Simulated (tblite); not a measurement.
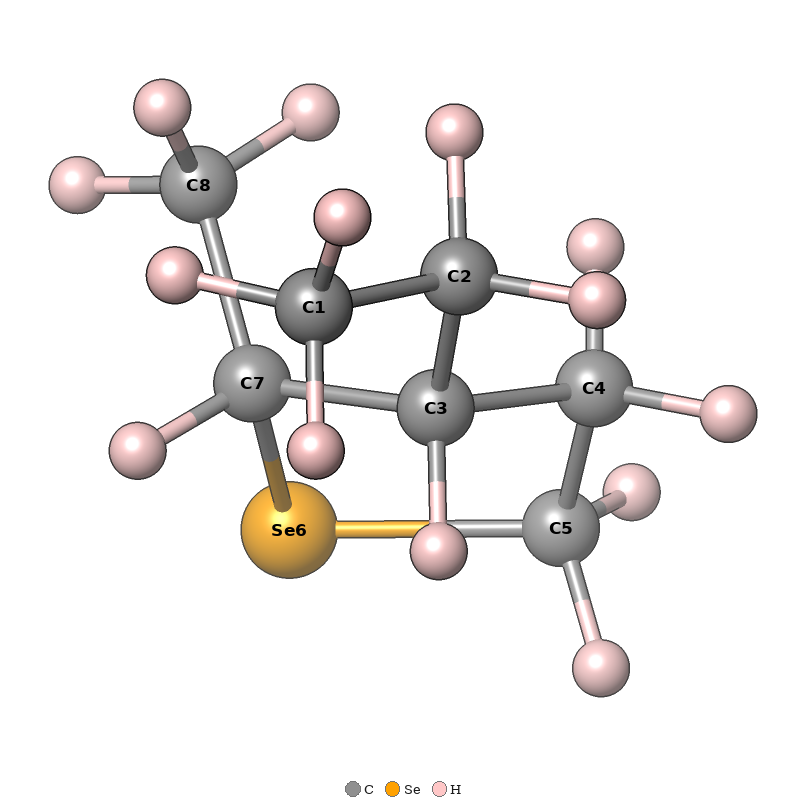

Atoms fade into the background with distance from the viewer. The computed structure is the end point of a GFN2-xTB optimisation. A GFN2-xTB frequency run at this geometry shows a minimum.

> What is the conformation of the ring C3–C4–C5–Se6–C7?

It is between envelope and twist. The Cremer–Pople amplitude Q is 0.47 Å.

> Give the torsion angles round the ring, beginning with the bond from its second to its third atom.

39°, −12°, −17°, 43°, −55°.

Run time: the GFN2-xTB harmonic vibrations run behind this (22 atoms in its input) took 1.4 s on one thread of Arm Neoverse N1, with a peak memory of 0.18 GiB. The host was shared with other jobs, which can slow a run.
